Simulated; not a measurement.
## P in place of N at several sites of random wurtzite alloy of AlN and GaN (72 atoms)

Aim: make P in place of N at several sites of random wurtzite alloy of AlN and GaN (72 atoms), relax each, and compare their energies.

Main program and level: unnamed code; Kohn-Sham DFT, PBE, PAW (set soft_2), plane waves.

## 1. The structure

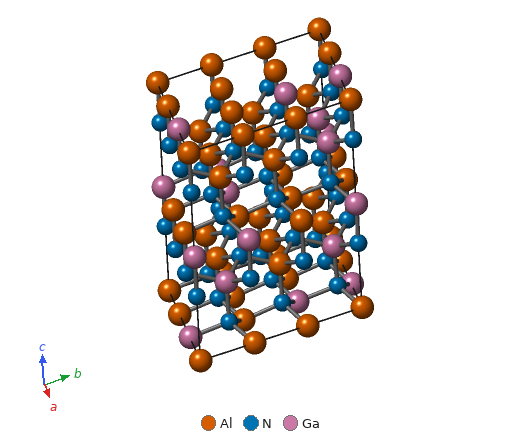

The cell as given, slightly off an axis (aluminium orange, nitrogen blue, gallium pink). Bonds to atoms that aren't drawn are left out. Some periodic images of atoms are drawn too.

The cell holds 72 atoms: 27 Al, 36 N and 9 Ga. Cell: a = 9.394 Å, b = 9.394 Å, c = 10.066 Å, α = 90.0°, β = 90.0°, γ = 120.0°. It derives from AlN (wurtzite) and GaN, repeated 3×3×2. Wurtzite AlN, 3 x 3 x 2 conventional cells, 9 of 36 Al sites given to Ga at random (x = 0.250), lattice by Vegard's rule (a = 3.131 Å, c = 5.033 Å); not relaxed, displaced by a Gaussian of 0.02 Å.

As a file:

```xyz
72
Lattice="9.3939 0.0000 0.0000 -4.6970 8.1354 0.0000 0.0000 0.0000 10.0656" Properties=species:S:1:pos:R:3 pbc="T T T"
Al    0.0067    0.0172    0.0108
N    -0.0149    1.8314    0.6042
Al   -0.0002    1.8074    2.4973
N     9.3558    0.0129    3.1050
Ga    0.0060    0.0132    5.0238
N    -0.0258    1.8261    5.6372
Al   -0.0129    1.8221    7.5211
N     0.0060    0.0386    8.1398
Al    7.8076    2.7367    0.0045
N    -1.6100    4.4928    0.6023
Al   -1.5839    4.5121    2.5012
N     7.8112    2.7218    3.1243
Ga   -1.5700    2.7480    4.9968
N    -1.5699    4.5133    5.6446
Al   -1.5901    4.4915    7.5484
N     7.8161    2.7252    8.1423
Al    6.2354    5.4097   10.0386
N    -3.1278    7.2208    0.5830
Al   -3.1504    7.2349    2.5551
N     6.2421    5.4065    3.1100
Al    6.2188    5.4010    5.0590
N    -3.1269    7.2297    5.6554
Al   -3.1050    7.2414    7.5398
N    -3.1323    5.4535    8.1203
Al    3.1630    0.0086    0.0056
N     3.1544    1.8120    0.5943
Al    3.1296    1.8475    2.4979
N    -1.5853    8.1257    3.1352
Al   -1.5534    8.1195    5.0537
N     3.1487    1.7843    5.6139
Al    3.1403    1.8061    7.5394
N     3.1163    0.0002    8.1703
Al    1.6013    2.7057   10.0595
N     1.5648    4.5418    0.6143
Al    1.5764    4.4932    2.5070
N     1.5594    2.7404    3.1467
Ga    1.5846    2.7304    5.0547
N     1.5849    4.5739    5.6296
Al    1.6055    4.5525    7.5683
N     1.5763    2.7312    8.1187
Al   -0.0345    5.4215   10.0540
N    -0.0010    7.2309    0.6502
Al   -0.0135    7.2091    2.5171
N    -0.0142    5.4224    3.1115
Al   -0.0045    5.4146    5.0355
N    -0.0304    7.2260    5.6487
Ga    0.0065    7.2539    7.5371
N     0.0200    5.4484    8.1417
Ga    6.2817    0.0281    0.0182
N     6.2763    1.8319    0.5681
Ga    6.2766    1.8095    2.4995
N     1.5900    8.1201    3.1355
Al    6.2560    0.0311    5.0595
N     6.2219    1.8374    5.6595
Al    6.3145    1.7943    7.5849
N     6.2635    0.0287    8.1515
Al    4.6895    2.7093   10.0478
N     4.6871    4.5209    0.6240
Al    4.6792    4.5027    2.5076
N     4.7101    2.7058    3.1037
Al    4.6849    2.7061    5.0005
N     4.7008    4.5412    5.6416
Al    4.6791    4.5141    7.5377
N     4.6874    2.6972    8.1644
Ga    3.1214    5.4221    0.0161
N     3.1342    7.2908    0.5980
Ga    3.1290    7.2115    2.5105
N     3.1502    5.4152    3.1145
Al    3.1594    5.3764    5.0619
N     3.1567    7.2249    5.5951
Ga    3.1221    7.2377    7.5364
N     3.1127    5.4155    8.1500
```

What the set-up can't give: Sampling is at Γ alone, for a cell whose shortest periodic width is 8 Å.

## 2. Single point at the start

The forces at the start show how far the geometry lies from a minimum of this functional.

Input file input.yaml:

```yaml
crystal:
  lattice:
    - [9.3939, 0.0, 0.0]
    - [-4.69695, 8.13536, 0.0]
    - [0.0, 0.0, 10.0656]
  atoms:
    - { symbol: Al, position: [0.00177, 0.00212, 0.00107] }
    - { symbol: "N", position: [0.11097, 0.22512, 0.06003] }
    - { symbol: Al, position: [0.11106, 0.22216, 0.2481] }
    - { symbol: "N", position: [0.99674, 0.00159, 0.30848] }
    - { symbol: Ga, position: [0.00145, 0.00162, 0.49911] }
    - { symbol: "N", position: [0.10948, 0.22446, 0.56005] }
    - { symbol: Al, position: [0.11061, 0.22397, 0.74721] }
    - { symbol: "N", position: [0.00301, 0.00475, 0.80868] }
    - { symbol: Al, position: [0.99934, 0.3364, 0.00045] }
    - { symbol: "N", position: [0.10474, 0.55226, 0.05984] }
    - { symbol: Al, position: [0.10871, 0.55463, 0.24849] }
    - { symbol: "N", position: [0.9988, 0.33457, 0.31039] }
    - { symbol: Ga, position: [0.00176, 0.33779, 0.49642] }
    - { symbol: "N", position: [0.11027, 0.55477, 0.56078] }
    - { symbol: Al, position: [0.10678, 0.5521, 0.74992] }
    - { symbol: "N", position: [0.99953, 0.33498, 0.80892] }
    - { symbol: Al, position: [0.99625, 0.66496, 0.99732] }
    - { symbol: "N", position: [0.11083, 0.88758, 0.05792] }
    - { symbol: Al, position: [0.10929, 0.88932, 0.25384] }
    - { symbol: "N", position: [0.99677, 0.66457, 0.30897] }
    - { symbol: Al, position: [0.99395, 0.66389, 0.5026] }
    - { symbol: "N", position: [0.11147, 0.88867, 0.56185] }
    - { symbol: Al, position: [0.11453, 0.89012, 0.74907] }
    - { symbol: "N", position: [0.00174, 0.67035, 0.80674] }
    - { symbol: Al, position: [0.33724, 0.00106, 0.00056] }
    - { symbol: "N", position: [0.44716, 0.22273, 0.05904] }
    - { symbol: Al, position: [0.4467, 0.22709, 0.24816] }
    - { symbol: "N", position: [0.33065, 0.99881, 0.31148] }
    - { symbol: Al, position: [0.33366, 0.99805, 0.50208] }
    - { symbol: "N", position: [0.44485, 0.21933, 0.55773] }
    - { symbol: Al, position: [0.4453, 0.22201, 0.74903] }
    - { symbol: "N", position: [0.33175, 2.0e-05, 0.81171] }
    - { symbol: Al, position: [0.33675, 0.33258, 0.99939] }
    - { symbol: "N", position: [0.44572, 0.55828, 0.06103] }
    - { symbol: Al, position: [0.44396, 0.5523, 0.24907] }
    - { symbol: "N", position: [0.33443, 0.33685, 0.31262] }
    - { symbol: Ga, position: [0.33649, 0.33562, 0.50218] }
    - { symbol: "N", position: [0.44983, 0.56222, 0.55929] }
    - { symbol: Al, position: [0.45071, 0.5596, 0.7519] }
    - { symbol: "N", position: [0.33566, 0.33572, 0.80658] }
    - { symbol: Al, position: [0.32953, 0.66641, 0.99885] }
    - { symbol: "N", position: [0.4443, 0.88882, 0.0646] }
    - { symbol: Al, position: [0.44163, 0.88614, 0.25007] }
    - { symbol: "N", position: [0.33175, 0.66652, 0.30912] }
    - { symbol: Al, position: [0.3323, 0.66556, 0.50027] }
    - { symbol: "N", position: [0.44087, 0.88822, 0.56119] }
    - { symbol: Ga, position: [0.44652, 0.89165, 0.7488] }
    - { symbol: "N", position: [0.33699, 0.66972, 0.80886] }
    - { symbol: Ga, position: [0.67043, 0.00345, 0.00181] }
    - { symbol: "N", position: [0.78071, 0.22518, 0.05644] }
    - { symbol: Ga, position: [0.77937, 0.22243, 0.24832] }
    - { symbol: "N", position: [0.66832, 0.99813, 0.31151] }
    - { symbol: Al, position: [0.66787, 0.00382, 0.50265] }
    - { symbol: "N", position: [0.77526, 0.22585, 0.56226] }
    - { symbol: Al, position: [0.78247, 0.22055, 0.75355] }
    - { symbol: "N", position: [0.66853, 0.00353, 0.80984] }
    - { symbol: Al, position: [0.66572, 0.33303, 0.99823] }
    - { symbol: "N", position: [0.77681, 0.55571, 0.06199] }
    - { symbol: Al, position: [0.77485, 0.55347, 0.24913] }
    - { symbol: "N", position: [0.6677, 0.3326, 0.30835] }
    - { symbol: Al, position: [0.66503, 0.33263, 0.49679] }
    - { symbol: "N", position: [0.77952, 0.55821, 0.56048] }
    - { symbol: Al, position: [0.77553, 0.55487, 0.74886] }
    - { symbol: "N", position: [0.66475, 0.33154, 0.81112] }
    - { symbol: Ga, position: [0.66552, 0.66649, 0.0016] }
    - { symbol: "N", position: [0.78174, 0.89619, 0.05941] }
    - { symbol: Ga, position: [0.77631, 0.88644, 0.24941] }
    - { symbol: "N", position: [0.66816, 0.66564, 0.30942] }
    - { symbol: Al, position: [0.66676, 0.66087, 0.50289] }
    - { symbol: "N", position: [0.78008, 0.88808, 0.55586] }
    - { symbol: Ga, position: [0.77718, 0.88966, 0.74873] }
    - { symbol: "N", position: [0.66419, 0.66568, 0.80969] }
kpoints:
  mp_grid: { grid: [1, 1, 1] }
hamiltonian:
  xc: pbe
scf:
  occupations: { method: fixed }
output:
  forces: true
```

Started as:

```sh
$ dft run input.yaml --threads 4 --pin off --max-ram 8192MiB --backend cpu --events-out ev --progress --plain --runs-dir out
```

Numbers of over 12 decimals in the logs are rounded to 6 here.

The log of the run:

```text
[...]
Pseudopotentials: kind: paw
Pseudopotential: Al, paw, valence charge 3, recommended cutoff 420 eV (normal), Al.paw
Pseudopotential: N, paw, valence charge 5, recommended cutoff 420 eV (normal), N.paw
Pseudopotential: Ga, paw, valence charge 13, recommended cutoff 420 eV (normal), Ga.paw
[...]
Crystal: 72 atoms, lattice volume = 769.241 Å³
Basis set: ecut = 420 eV, 14937 PW (Γ), exchange–correlation on 128×128×144 points (8 copies of the dense FFT grid, shifted against one another)
Bands: 261, of which v1, the nominal top of the filled ones, is band 189 counted from 1 (188 counted from 0)
Symmetry: 1 space group operations
Space group: P1 (ITA 1), of the structure as read, at distance tolerance 9.2e-5 Å
k-points: 1
[...]
Initial density: superposition of atomic densities (neutral atoms: chi_scale 0, normalization atom), corrected by the library's trained network
Initial wavefunctions: pseudopotential atomic-orbital guess
[...]
SCF iter   1: F=—  HF=-62460.397203 eV  |F-HF|=—  |Δ(HF+E_count)|=         —  Δρ=4.29e-3  dr2=1.54e-1  ethr=1.77e-3  ⟨swp⟩=5.0  Hψ=877  notcnv=0  defer=68
preconditioner: auto → Resta (q_TF=auto, 2.424 Å⁻¹)  ε∞=4.1  [insulator: Δε(μ)=3.512 eV  Ē_g=14.750 eV  n_scr=198 (ndim 8)  ℏωp=26.0 eV  f_vac=0.000  ε∞_Penn≈4.1]
SCF iter   2: F=—  HF=-62460.362251 eV  |F-HF|=—  |Δ(HF+E_count)|=   3.50e-2  Δρ=1.73e-3  dr2=1.67e-2  ethr=4.07e-5  ⟨swp⟩=3.0  Hψ=373  notcnv=0  defer=70
SCF iter   3: F=—  HF=-62460.362617 eV  |F-HF|=—  |Δ(HF+E_count)|=   3.66e-4  Δρ=8.06e-4  dr2=4.31e-3  ethr=4.41e-6  ⟨swp⟩=2.0  Hψ=301  notcnv=0  defer=53
automatic band count: iteration 3 solves 244 bands in place of 261: the levels show a gap, and the empty bands left out lie too high to hold charge; the band table lists the bands solved (type scf.n_extra_bands for more)
SCF iter   4: F=—  HF=-62460.363260 eV  |F-HF|=—  |Δ(HF+E_count)|=   6.43e-4  Δρ=1.95e-4  dr2=2.50e-4  ethr=1.14e-6  ⟨swp⟩=2.0  Hψ=350  notcnv=0  defer=53
SCF iter   5: F=—  HF=-62460.363201 eV  |F-HF|=—  |Δ(HF+E_count)|=   5.84e-5  Δρ=8.16e-5  dr2=3.73e-5  ethr=6.61e-8  ⟨swp⟩=2.0  Hψ=382  notcnv=0  defer=51
SCF iter   6: F=—  HF=-62460.361020 eV  |F-HF|=—  |Δ(HF+E_count)|=   2.18e-3  Δρ=2.48e-5  dr2=4.29e-6  ethr=9.86e-9  ⟨swp⟩=2.0  Hψ=433  notcnv=0  defer=52
SCF iter   7: F=—  HF=-62460.361021 eV  |F-HF|=—  |Δ(HF+E_count)|=   1.18e-6  Δρ=8.79e-6  dr2=5.25e-7  ethr=1.13e-9  ⟨swp⟩=2.0  Hψ=382  notcnv=0  defer=52
SCF iter   8: F=-62460.361021 eV  HF=-62460.361021 eV  |F-HF|=6.98e-9  |Δ(HF+E_count)|=   1.83e-7  Δρ=2.01e-6  dr2=3.22e-8  ethr=2.65e-11  ⟨swp⟩=4.0  Hψ=734  notcnv=0
SCF 1 converged in 8 iterations: F = -62460.361021 eV  dr2 = 3.22e-8
[...]
SCF converged after 8 iterations
Free energy (F): -62460.361021 eV
Harris-Foulkes:  -62460.361021 eV  (|F-HF|=6.98e-9)
Internal energy: -62460.361021 eV  (E = F + TS)
E sigma→0 (E₀):  -62460.361021 eV
Fermi energy:    7.954440 eV
--- Per-component energies (eV) ---
[...]
Σ components = -62460.361021   (vs F -62460.361021, Δ=0.00e0)
--- Forces (eV/Å), atoms counted from 1 ---
  atom   1  Al     0.24105755     0.01589362    -0.34184888
  atom   2  N      0.46290029     0.10744236    -0.23809518
  atom   3  Al    -0.15174423     0.21604085     0.45489621
  atom   4  N      1.52278132     0.58244294    -0.61219265
[...]
atom  72  N      0.82266659    -0.39743600    -0.44433110
  max |Σ_I F_I| component: 3.27e-4 eV/Å
```

Wall time 4.7 s (4 threads of Arm Neoverse V1, shared host); peak memory 0.89 GiB.

The r.m.s. force at the start is 0.54 eV/Å.

## 3. Relaxation

With the cell held, the atoms are moved downhill towards a nearby minimum.

Input file input.yaml:

```yaml
crystal:
  lattice:
    - [9.3939, 0.0, 0.0]
    - [-4.69695, 8.13536, 0.0]
    - [0.0, 0.0, 10.0656]
  atoms:
    [... the 72 atom lines of step 2 ...]
kpoints:
  mp_grid: { grid: [1, 1, 1] }
hamiltonian:
  xc: pbe
scf:
  occupations: { method: fixed }
output:
  forces: true
relax:
  f_tol: 0.05
  max_steps: 120
```

The log of the run:

```text
[...]
Crystal: 72 atoms, lattice volume = 769.241 Å³
Basis set: ecut = 420 eV, 14937 PW (Γ), exchange–correlation on 128×128×144 points (8 copies of the dense FFT grid, shifted against one another)
Bands: 261, of which v1, the nominal top of the filled ones, is band 189 counted from 1 (188 counted from 0)
Symmetry: 1 space group operations
[...]
k-points: 1
[...]
SCF iter   1: F=—  HF=-62460.397203 eV  |F-HF|=—  |Δ(HF+E_count)|=         —  Δρ=4.29e-3  dr2=1.54e-1  ethr=1.77e-3  ⟨swp⟩=5.0  Hψ=877  notcnv=0  defer=68
[...]
SCF iter   6: F=-62460.361019 eV  HF=-62460.361020 eV  |F-HF|=4.84e-7  |Δ(HF+E_count)|=   1.77e-5  Δρ=2.37e-5  dr2=4.03e-6  ethr=9.90e-9  ⟨swp⟩=2.0  Hψ=781  notcnv=0
SCF 1 converged in 6 iterations: F = -62460.361019 eV  dr2 = 4.03e-6
[...]
relax step   1: F+E_penalty+E_count = -62460.36101928 eV  Δ(F+E_penalty+E_count) = +0.000e0 eV  max|allowed force component| = 1.577e0 eV/Å  Δτ_max = 0.0000 Å  (6 SCF iters, dr2 threshold 6.25e-5 eV, accepted)
[...]
relax step   2: F+E_penalty+E_count = -62461.41166958 eV  Δ(F+E_penalty+E_count) = -1.051e0 eV  max|allowed force component| = 7.612e-1 eV/Å  Δτ_max = 0.0573 Å  (6 SCF iters, dr2 threshold 1.00e-4 eV, accepted)
[...]
relax step   3: F+E_penalty+E_count = -62461.75910934 eV  Δ(F+E_penalty+E_count) = -3.474e-1 eV  max|allowed force component| = 4.202e-2 eV/Å  Δτ_max = 0.0443 Å  (6 SCF iters, dr2 threshold 3.62e-5 eV, accepted)
[...]
relax step   4: F+E_penalty+E_count = -62461.75911016 eV  Δ(F+E_penalty+E_count) = -8.175e-7 eV  max|allowed force component| = 4.191e-2 eV/Å  Δτ_max = 0.0000 Å  (4 SCF iters, accepted)
SCF converged after 4 iterations
Free energy (F): -62461.759110 eV
[...]
Internal energy: -62461.759110 eV  (E = F + TS)
E sigma→0 (E₀):  -62461.759110 eV
Fermi energy:    7.904503 eV
[...]
Σ components = -62461.759110   (vs F -62461.759110, Δ=0.00e0)
--- Forces (eV/Å), atoms counted from 1 ---
  atom   1  Al     0.02728913     0.01772525     0.02025508
  atom   2  N     -0.01212062    -0.01941834    -0.00353159
  atom   3  Al     0.00678078     0.01534101    -0.01416538
  atom   4  N     -0.00230506    -0.00923605     0.01120613
[...]
atom  72  N      0.00759029     0.01479350     0.00139408
  max |Σ_I F_I| component: 1.24e-4 eV/Å
--- Relaxed structure (4 steps of the walk, 4 accepted, 0 SCFs on fresh bases) ---
  F+E_penalty+E_count = -62461.75911016 eV   max|allowed force component| = 4.191e-2 eV/Å
  atoms:
    - { symbol: Al, position: [0.00279274, 0.00119752, 0.000100954] }
    - { symbol: N, position: [0.111429, 0.223263, 0.056884] }
    - { symbol: Al, position: [0.112874, 0.223885, 0.246340] }
    - { symbol: N, position: [1.006976, 0.00431524, 0.304577] }
[...]
- { symbol: N, position: [0.663915, 0.661049, 0.804671] }
```

Run time: 15 s. Hardware: 4 threads; peak memory 0.88 GiB.

The relaxation converged after 4 steps, 1.40 eV below its start, with a largest force component of 0.042 eV/Å.

## 4. Single point at the relaxed geometry

The electronic structure is read at the final geometry, in a run of its own.

Input file input.yaml:

```yaml
crystal:
  lattice:
    - [9.3939, 0.0, 0.0]
    - [-4.69695, 8.13536, 0.0]
    - [0.0, 0.0, 10.0656]
  atoms:
    - { symbol: Al, position: [0.00279, 0.0012, 0.0001] }
    - { symbol: "N", position: [0.11143, 0.22326, 0.05688] }
    - { symbol: Al, position: [0.11287, 0.22388, 0.24634] }
    - { symbol: "N", position: [0.00698, 0.00432, 0.30458] }
    - { symbol: Ga, position: [0.00189, 0.00025, 0.49887] }
    - { symbol: "N", position: [0.11161, 0.22322, 0.56665] }
    [... 60 atom lines left out ...]
    - { symbol: Ga, position: [0.77737, 0.88806, 0.25011] }
    - { symbol: "N", position: [0.66326, 0.66075, 0.31127] }
    - { symbol: Al, position: [0.666, 0.66542, 0.50044] }
    - { symbol: "N", position: [0.7733, 0.88706, 0.55318] }
    - { symbol: Ga, position: [0.77961, 0.8894, 0.74745] }
    - { symbol: "N", position: [0.66391, 0.66105, 0.80467] }
kpoints:
  mp_grid: { grid: [1, 1, 1] }
hamiltonian:
  xc: pbe
scf:
  occupations: { method: fixed }
output:
  forces: true
  stress: true
  populations: true
  dos:
    method: { smearing: { sigma: 0.15 } }
    de: 0.1
    projected: { site_lists: { Al: [Al], Ga: [Ga], "N": ["N"] } }
  eigenvalues: true
  write_density: true
  write_potential: true
  volumetric_format: npy
```

The log of the run:

```text
[...]
Crystal: 72 atoms, lattice volume = 769.241 Å³
Basis set: ecut = 420 eV, 14937 PW (Γ), exchange–correlation on 128×128×144 points (8 copies of the dense FFT grid, shifted against one another)
Bands: 261, of which v1, the nominal top of the filled ones, is band 189 counted from 1 (188 counted from 0)
Symmetry: 1 space group operations
[...]
k-points: 1
[...]
SCF iter   1: F=—  HF=-62461.794297 eV  |F-HF|=—  |Δ(HF+E_count)|=         —  Δρ=4.25e-3  dr2=1.42e-1  ethr=1.77e-3  ⟨swp⟩=5.0  Hψ=933  notcnv=0  defer=66
[...]
SCF iter   8: F=-62461.759109 eV  HF=-62461.759109 eV  |F-HF|=4.00e-9  |Δ(HF+E_count)|=   1.45e-7  Δρ=2.19e-6  dr2=3.92e-8  ethr=2.65e-11  ⟨swp⟩=21.0  Hψ=2242  notcnv=0
SCF 1 converged in 8 iterations: F = -62461.759109 eV  dr2 = 3.92e-8
[...]
SCF converged after 8 iterations
Free energy (F): -62461.759109 eV
[...]
Internal energy: -62461.759109 eV  (E = F + TS)
E sigma→0 (E₀):  -62461.759109 eV
Fermi energy:    7.904490 eV
[...]
--- Forces (eV/Å), atoms counted from 1 ---
  atom   1  Al     0.02771107     0.01731589     0.02037944
  atom   2  N     -0.01296013    -0.01836267    -0.00300727
  atom   3  Al     0.00708516     0.01648249    -0.01494987
  atom   4  N     -0.00294030    -0.01013431     0.01048839
  atom   5  Ga     0.00456618     0.02908640     0.00122193
  atom   6  N      0.00123050    -0.02473671     0.00061639
  atom   7  Al     0.00250656     0.01887162     0.04175792
  atom   8  N     -0.01390303    -0.01458607    -0.00801535
  atom   9  Al     0.00592963     0.00085364    -0.02016804
  atom  10  N     -0.00695666     0.00324083     0.00252329
  atom  11  Al     0.01852108     0.00126861    -0.00186751
  atom  12  N      0.01116720     0.01059564    -0.01373103
  atom  13  Ga     0.01712073    -0.00567104     0.02517799
  atom  14  N     -0.00789512     0.00971749    -0.01212722
[...]
atom  71  Ga     0.00537866     0.00950637     0.00486151
  atom  72  N      0.00862967     0.01455492     0.00218018
  max |Σ_I F_I| component: 1.73e-4 eV/Å
--- Stress (GPa, compression-positive) ---
        4.955012      -0.024798       0.007209
       -0.024793       4.943774      -0.014546
        0.007209      -0.014551       3.229274
  P = ⅓ Tr σ = 4.3760 GPa (43.760 kbar)
--- Band table (eV) ---
[...]
--- Löwdin populations: 72 sites ---
  site symbol       q [e]
     0     Al      1.8731
     1      N      6.0447
     2     Al      1.8701
[...]
71      N      5.9058
  spilling = 0.005525 (of n_electrons = 378.000000)
```

It took 8.8 s on 4 threads; peak memory 0.93 GiB.

Read from the output:

```
free energy                                      : -62461.7591 eV
free energy per atom                             : -867.5244 eV/atom
SCF cycles                                       : 8
pressure                                         : 4.376 GPa
r.m.s. force component                           : 0.01323 eV/Å
longest force                                    : 0.04687 eV/Å
Fermi energy                                     : 7.904 eV
gap (highest filled to lowest empty level) : 3.484 eV
spilling of the projection                       : 0.005525
```

[end of part 1 of 3]

[Logs are printed without paths, hosts, clocks, repeated set-up lines and the standing remarks that a program may print on its own settings, such as how far it seeks lower states.]

[Hosts, paths, dates, database ids (printed as entryN), source tags and the programs' standing remarks are cut or masked in the printed files.]
